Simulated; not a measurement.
# Electrostatic potential of Sc/Pt(100)

A slab of Sc/Pt(100) between vacuum on both sides (PBE, 6 × 6 k-points in the plane). The curve is the electrostatic potential energy of an electron, averaged over planes parallel to the surface; zero is the Fermi level.

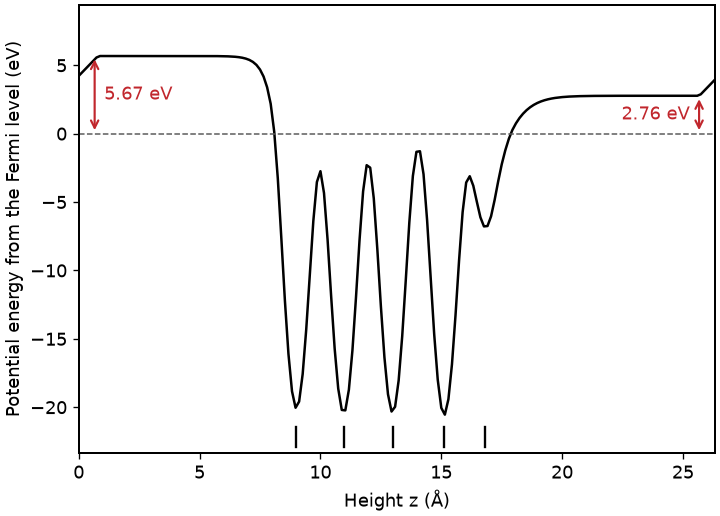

Away from the slab the potential is flat, and its height above the Fermi level is the work function: 2.76 eV on the upper face and 5.67 eV on the lower one. The difference of 2.91 eV is the step that the slab's dipole makes between its two sides. The kink at the cell's edge is the counter-step of the dipole correction. The ticks at the foot mark the five atomic layers, the adsorbate among them, 7.8 Å from the first to the last. There is one Sc atom to 15.4 Å² of surface. Sc sits on the upper face alone, in hollows; whether it would rather sit elsewhere isn't told here. The lower face is bare. Near the atoms the curve depends on how their cores are smoothed; only its flat parts count here. With so few layers the work function can still change by about a tenth of an eV as the slab grows.

Values given without a source come from calculations.

Measured cost: 5.1 min on 4 threads of Intel Xeon Platinum 8259CL at 2.50GHz (Skylake/Cascade Lake), shared host (relaxation of atoms and DOS, PBE, ScPt8, 18 atoms, k-mesh 6×6×1, cutoff 420 eV).
